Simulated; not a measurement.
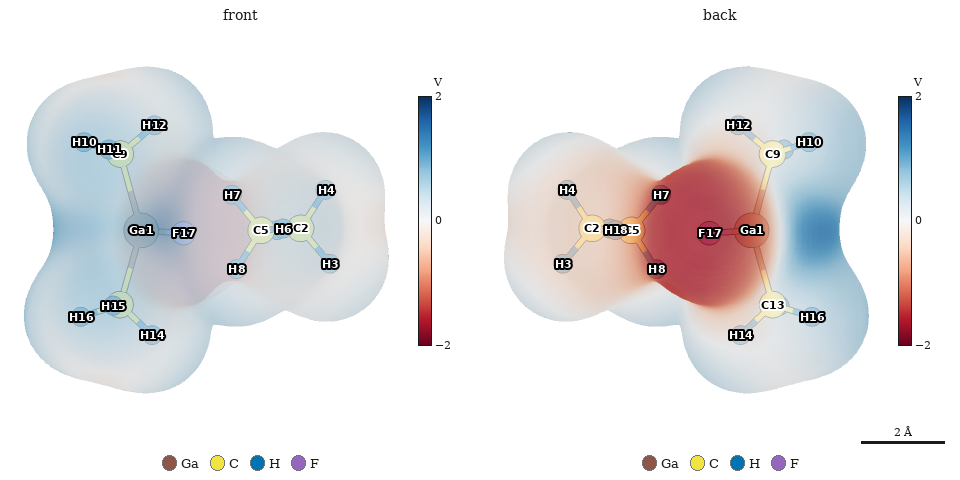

Figure. C2H6FGa···C2H6. The electrostatic potential painted on the density surface at 0.001 e/bohr³, seen from the front and from behind; red is negative and blue positive.

Theory: RKS PBE/def2-SVP.

Input file:

```
crystal:
  periodic: [false, false, false]
  atoms:
    - { symbol: Ga, position_ang: [-0.021822, -0.582723, -0.476074] }
    - { symbol: C, position_ang: [0.082727, -0.281471, 2.69462] }
    - { symbol: H, position_ang: [-0.771438, -0.520895, 3.361416] }
    - { symbol: H, position_ang: [1.008796, -0.599341, 3.223059] }
    - { symbol: C, position_ang: [0.120923, 1.209288, 2.357819] }
    - { symbol: H, position_ang: [0.219632, 1.825134, 3.278685] }
    - { symbol: H, position_ang: [0.980485, 1.472048, 1.705057] }
    - { symbol: H, position_ang: [-0.806394, 1.548927, 1.842457] }
    - { symbol: C, position_ang: [1.823073, -0.007394, -0.870876] }
    - { symbol: H, position_ang: [2.342227, -0.820359, -1.424074] }
    - { symbol: H, position_ang: [1.854024, 0.925588, -1.474118] }
    - { symbol: H, position_ang: [2.381859, 0.16448, 0.076947] }
    - { symbol: C, position_ang: [-1.802994, 0.204651, -0.798954] }
    - { symbol: H, position_ang: [-2.592654, -0.455942, -0.387997] }
    - { symbol: H, position_ang: [-1.897101, 1.212459, -0.343699] }
    - { symbol: H, position_ang: [-1.965404, 0.31473, -1.892276] }
    - { symbol: F, position_ang: [-0.101152, -2.223936, 0.114874] }
    - { symbol: H, position_ang: [-0.015888, -0.969645, 1.826135] }
basis:
  gaussian: { orbitals: def2-SVP }
hamiltonian:
  xc: pbe
relax:
  f_tol: 0.03
  max_steps: 50
output:
  orbitals: {}
```

Launched as:

```sh
dft run input.yaml --threads 4 --pin off --max-ram 5120MiB --backend cpu --events-out ev --progress --plain --runs-dir out
```

The fields are those of the run's last geometry, not of the input's.

Where is the surface potential most negative and most positive?

Answer. The most negative region (about −1.6 V) lies over F17, the most positive (about +1.3 V) over Ga1.

The PBE/def2-SVP relaxation behind this (18 atoms in its input) took 37 s on 4 threads of Arm Neoverse V2, with a peak memory of 0.24 GiB. The host was shared, and the program was a development build.
